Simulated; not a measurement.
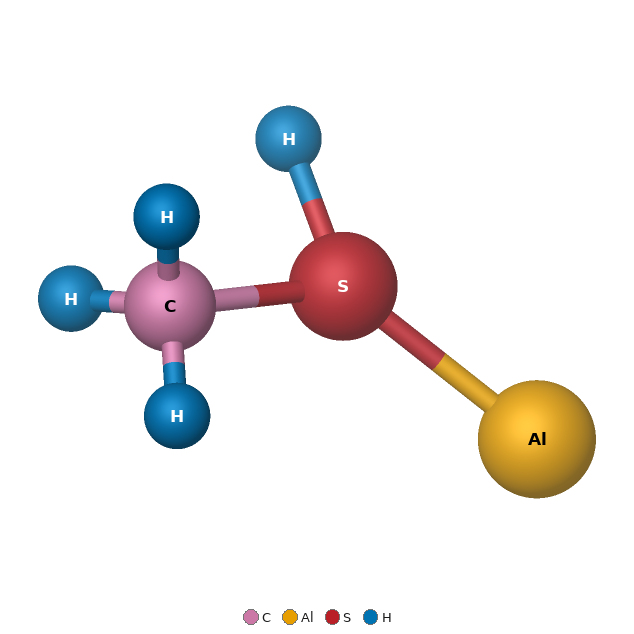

Simulated data, not a measurement (program: the program).

Ball-and-stick drawing of a structure.

Charge −1, singlet.

Count the atoms of each element.

Answer. CH₄AlS⁻, 7 atoms: 1 carbon, 4 hydrogen, 1 aluminium and 1 sulfur.

Count the bonded pairs by element.

Answer. 3 C–H, 1 Al–S, 1 C–S, 1 S–H. Sticks follow a distance rule.

What is the point group of this geometry?

Answer. Cs.

Run time: the run behind this (7 atoms in its input) took 23 s on 2 threads of Intel Xeon Platinum 8259CL. The host was shared, and the program was a development build.
